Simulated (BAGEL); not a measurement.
# SiNH3Cl (SMILES [NH][SiH2]Cl) at UHF/6-31G(d) (density fitting with qzvpp-jkfit, spherical functions)

Aim: the vertical electron affinity of SiNH3Cl at UHF/6-31G* (density fitting with qzvpp-jkfit, spherical functions), from 2 runs. 

Program for the calculation: BAGEL 1.2.2.

2 further runs of the same task are left out: 1 that didn't finish, 1 set aside as unsound or not needed.

## (1) Starting point

The species is SiNH3Cl (6 atoms), meant as a doublet with charge 0. SMILES: `[NH][SiH2]Cl`. The shape is that of a PBE0-D4/def2-TZVP optimisation. This is one conformer, not always the lowest.

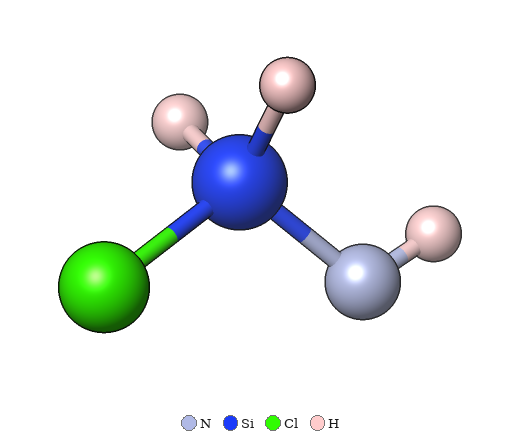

The structure, seen from a chosen angle (nitrogen light blue, silicon blue, chlorine green, hydrogen pink).

## (2) A single-point energy at UHF/6-31G(d) (density fitting with qzvpp-jkfit, spherical functions)

File hf.json:

```json
{ "bagel": [

{
  "title": "molecule",
  "basis": "6-31gs.json",
  "df_basis": "qzvpp-jkfit",
  "angstrom": true,
  "geometry": [
    { "atom": "N", "xyz": [      -1.120700,      -0.619300,      -0.515800 ] },
    { "atom": "Si", "xyz": [       0.327700,       0.083100,       0.143100 ] },
    { "atom": "Cl", "xyz": [       1.532200,      -1.405400,       0.854900 ] },
    { "atom": "H", "xyz": [      -1.761400,       0.086800,      -0.887700 ] },
    { "atom": "H", "xyz": [       1.072900,       0.808700,      -0.916500 ] },
    { "atom": "H", "xyz": [      -0.008600,       0.982100,       1.275900 ] }
  ]
},

{
  "title": "uhf",
  "nopen": 1
},

{
  "title": "print",
  "file": "orbitals.molden",
  "orbitals": true
}

]}
```

The basis set 6-31G* is read from a file made from the Basis Set Exchange's data (not shown).

Run with:

```bash
$ BAGEL_NUM_THREADS=1 BAGEL hf.json > hf.out
```

Standard output:

```text
* using 1 threads per process

  ===============================================================
  ===============================================================

  *** Geometry ***

  { "atom" : "N", "xyz" : [     -2.117816,     -1.170307,     -0.974721 ] },
  { "atom" : "Si", "xyz" : [      0.619263,      0.157036,      0.270420 ] },
  { "atom" : "Cl", "xyz" : [      2.895438,     -2.655821,      1.615527 ] },
  { "atom" : "H", "xyz" : [     -3.328564,      0.164028,     -1.677510 ] },
  { "atom" : "H", "xyz" : [      2.027487,      1.528222,     -1.731934 ] },
  { "atom" : "H", "xyz" : [     -0.016252,      1.855900,      2.411102 ] },

  Number of auxiliary basis functions:      387

  Since a DF basis is specified, we compute 2- and 3-index integrals:
    o Being stored without compression. Storage requirement is 0.010 GB

  Number of basis functions:       56
  Number of electrons      :       41

    * METHOD: MOLECULE                             0.13

  *** Open-shell HF ***

  === Nuclear Repulsion ===
   140.5203180111

      * DIIS with orbital gradients will be used.

  === UHF iteration (6-31gs.json) ===
      0       -804.25851188          0.05617342           0.05
      1       -804.42572410          0.04461197           0.05
      2       -804.54640257          0.02673645           0.05
      3       -804.60219210          0.00364913           0.05
      4       -804.60660237          0.00090106           0.05
      5       -804.60697815          0.00025750           0.05
      6       -804.60706868          0.00006592           0.05
      7       -804.60709964          0.00002166           0.05
      8       -804.60710897          0.00001071           0.05
      9       -804.60711254          0.00000372           0.05
     10       -804.60711295          0.00000081           0.05
     11       -804.60711296          0.00000024           0.05
     12       -804.60711296          0.00000009           0.05
     13       -804.60711296          0.00000005           0.05
     14       -804.60711296          0.00000003           0.05
     15       -804.60711296          0.00000001           0.05
     16       -804.60711296          0.00000001           0.05
    * SCF iteration converged.

    * S^2 (UHF) is 0.7578

    * Permanent dipole moment:
           (    0.468201,    -1.148405,     0.321734) a.u.

    * METHOD: UHF                                  0.96

    * METHOD: PRINT                                0.01

  ===============================================================
```

Run time: 1.2 s. Hardware: 1 thread of Arm Neoverse V1, shared host.

## (3) The singlet anion at the same level

File hf.json:

```json
{ "bagel": [

{
  "title": "molecule",
  "basis": "6-31gs.json",
  "df_basis": "qzvpp-jkfit",
  "angstrom": "true",
  "geometry": [
    { "atom": "N", "xyz": [   -1.120700,   -0.619300,   -0.515800 ] },
    { "atom": "Si", "xyz": [    0.327700,    0.083100,    0.143100 ] },
    { "atom": "Cl", "xyz": [    1.532200,   -1.405400,    0.854900 ] },
    { "atom": "H", "xyz": [   -1.761400,    0.086800,   -0.887700 ] },
    { "atom": "H", "xyz": [    1.072900,    0.808700,   -0.916500 ] },
    { "atom": "H", "xyz": [   -0.008600,    0.982100,    1.275900 ] }
  ]
},
{ "title": "hf", "charge": -1 },
{ "title": "print", "file": "orbitals.molden", "orbitals": "true" }

]}
```

The basis set 6-31G* is read from a file made from the Basis Set Exchange's data (not shown).

Run with:

```bash
$ BAGEL_NUM_THREADS=1 BAGEL hf.json > hf.out
```

Standard output:

```text
* using 1 threads per process

  ===============================================================
  ===============================================================

  *** Geometry ***

  { "atom" : "N", "xyz" : [     -2.117816,     -1.170307,     -0.974721 ] },
  { "atom" : "Si", "xyz" : [      0.619263,      0.157036,      0.270420 ] },
  { "atom" : "Cl", "xyz" : [      2.895438,     -2.655821,      1.615527 ] },
  { "atom" : "H", "xyz" : [     -3.328564,      0.164028,     -1.677510 ] },
  { "atom" : "H", "xyz" : [      2.027487,      1.528222,     -1.731934 ] },
  { "atom" : "H", "xyz" : [     -0.016252,      1.855900,      2.411102 ] },

  Number of auxiliary basis functions:      387

  Since a DF basis is specified, we compute 2- and 3-index integrals:
    o Being stored without compression. Storage requirement is 0.010 GB

  Number of basis functions:       56
  Number of electrons      :       41

    * METHOD: MOLECULE                             0.13

  *** RHF ***

  === Nuclear Repulsion ===
   140.5203180111

      * DIIS with orbital gradients will be used.

  === RHF iteration (6-31gs.json) ===
      0       -804.31474827          0.03101597           0.03
      1       -804.42525361          0.02447471           0.03
      2       -804.60074222          0.00201479           0.03
      3       -804.60239133          0.00036694           0.02
      4       -804.60248865          0.00010865           0.02
      5       -804.60249953          0.00003733           0.02
      6       -804.60250110          0.00001218           0.03
      7       -804.60250126          0.00000404           0.03
      8       -804.60250128          0.00000122           0.03
      9       -804.60250128          0.00000057           0.02
     10       -804.60250128          0.00000020           0.02
     11       -804.60250128          0.00000006           0.02
     12       -804.60250128          0.00000002           0.02
     13       -804.60250128          0.00000001           0.03
    * SCF iteration converged.

    * Permanent dipole moment:
           (   -1.520748,    -0.601377,    -0.702591) a.u.

    * METHOD: HF                                   0.45

    * METHOD: PRINT                                0.01

  ===============================================================
```

Run time: 0.72 s. Hardware: 1 thread of Arm Neoverse V1, shared host.

## (4) Results

Level: UHF/6-31G* (density fitting with qzvpp-jkfit, spherical functions).

```
                                                            quantity          value
                                       doublet SiNH3Cl: total energy  -804.60711 Eh
                                      doublet SiNH3Cl: dipole moment         3.26 D
                                               doublet SiNH3Cl: ⟨S²⟩          0.758
                                         singlet anion: total energy  -804.60250 Eh
                                          singlet anion: HOMO energy       -2.27 eV
                                          singlet anion: LUMO energy        9.17 eV
singlet anion: HOMO–LUMO gap (to an unbound level, set by the basis)       11.44 eV
                   vertical electron affinity (to the singlet anion)      -0.125 eV
```

In words: The anion lies 0.13 eV (2.9 kcal/mol) above the neutral: the electron isn't bound at this level, and such a value depends on the basis. Without diffuse functions anions come out too high. Hartree–Fock misses the correlation that binds many anions.
